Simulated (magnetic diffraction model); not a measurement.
# TiCuS₂: nuclear and magnetic neutron lines

A calculated neutron powder pattern of TiCuS₂, monoclinic, space group C2/m (No. 12), with a = 6.756 Å, b = 3.489 Å, c = 7.077 Å and β = 103.4°, at a wavelength of 2.41 Å. The crystal is hypothetical, and its magnetic structure is assumed: cycloidal order with propagation vector (0, ⅓, 0), moments of 0.8 μ_B on Ti turning in the plane of a and b; form factor of Ti³⁺. Intensities are relative to the strongest nuclear line (100).

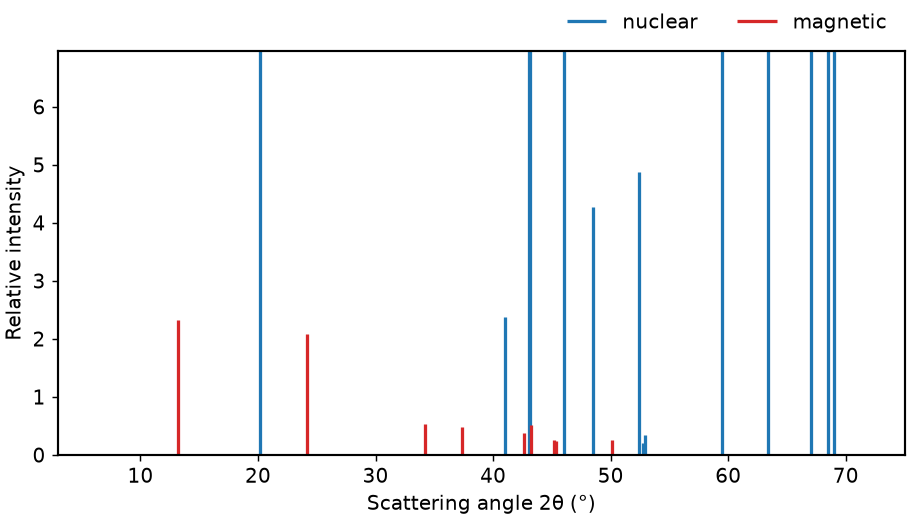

Order with this vector puts magnetic lines where the nuclei give none: the strongest in the plot, 0 ⅓ 0, is at 13.2°, followed by 0 ⅓ 1 at 24.2°. Past 46° no magnetic part reaches 12 % of the strongest one here. Two things weaken it with growing angle: the geometric (Lorentz) factor of a powder pattern, and the form factor of the magnetic electrons. The scale is enlarged, so strong nuclear lines run off the top.
